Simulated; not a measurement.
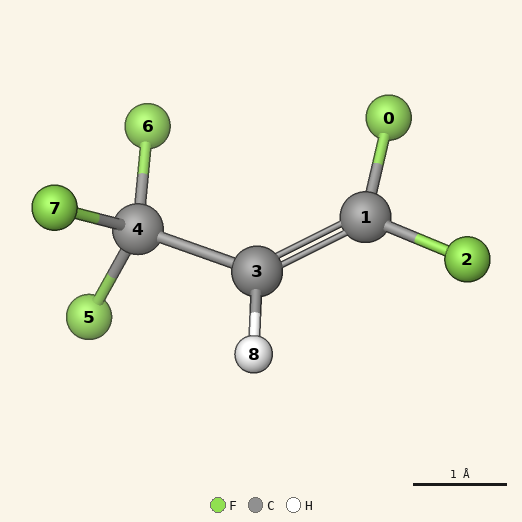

The structure as it stands in the input. Atoms are numbered from 0, in the order of the input.

The calculation was set up as follows.

```yaml
crystal:
  periodic: [false, false, false]
  atoms:
    - {symbol: F, position_ang: [0.334175, -2.056543, -0.318700]}
    - {symbol: C, position_ang: [0.600981, -1.120051, 0.543625]}
    - {symbol: F, position_ang: [1.296181, -1.607262, 1.538394]}
    - {symbol: C, position_ang: [0.247084, 0.150059, 0.474492]}
    - {symbol: C, position_ang: [-0.539633, 0.773612, -0.619695]}
    - {symbol: F, position_ang: [-1.675658, 1.306055, -0.143267]}
    - {symbol: F, position_ang: [-0.871741, -0.075778, -1.590608]}
    - {symbol: F, position_ang: [0.147005, 1.780556, -1.181256]}
    - {symbol: H, position_ang: [0.550106, 0.803050, 1.279915]}
basis:
  gaussian: {orbitals: "6-31G*"}
magnetization: {spin_polarized: true, initial_magnetization: 0}
hamiltonian: {xc: {name: r2SCAN}}
md: {timestep: 0.5 fs, n_steps: 50, ensemble: nve, temperature: 1000, initial_velocities: maxwell_boltzmann, seed: 818}
```

Command:

```sh
dft run in.yaml --threads 4 --pin off --events-out ev --progress --plain --max-ram 11315MiB
```

Result (its end):

```
mean field -16702.78650411 eV, -613.8160824706 hartree, gradient 2.5e-5 eV, S^2 0.000000; 1 other end points of the search recorded, 0 dependent functions left out
the calculation of the forces begins
reference -16702.78650800 eV, -613.8160826137 hartree; 32, 32 occupied and 90, 90 virtual orbitals, 1165 factors
md step    50: t =    25.00 fs  T =   497.3 K  F+E_penalty+E_count = -16702.78650411 eV  E_kin = 0.449976 eV  conserved = -16702.33652839 eV  (35 SCF iters)
Total energy: -16702.78650800 eV, -613.8160826137 hartree
Atom 0 at     0.472089    -1.987013    -0.394965 Å, force     0.039118    -0.999991     0.083280 eV/Å
Atom 1 at     0.658831    -1.109651     0.566569 Å, force    -0.209427    -1.905651    -1.074464 eV/Å
Atom 2 at     1.167715    -1.590673     1.642428 Å, force     1.008433    -1.036774     1.068082 eV/Å
Atom 3 at     0.325526     0.110283     0.407497 Å, force    -1.956500     4.085807    -0.785315 eV/Å
Atom 4 at    -0.530835     0.726249    -0.671944 Å, force    -0.524927     0.386325     1.263328 eV/Å
Atom 5 at    -1.676428     1.283560    -0.054105 Å, force     1.663886    -0.156621    -0.631192 eV/Å
Atom 6 at    -1.055429    -0.045800    -1.627859 Å, force     0.865756    -0.047339    -0.082959 eV/Å
Atom 7 at     0.231049     1.731269    -1.191989 Å, force    -1.044654    -0.183770    -0.389349 eV/Å
Atom 8 at     0.535783     0.882226     1.127905 Å, force     0.158314    -0.141986     0.548589 eV/Å
Dipole moment:     0.238996    -0.125775     0.236660 e Å
```

The run converged.

Time and hardware: the calculation behind this (9 atoms in its input) took 3.8 min (wall time) on 4 threads of Arm Neoverse V1. The host was shared, so the time is rough. The program was a development build.
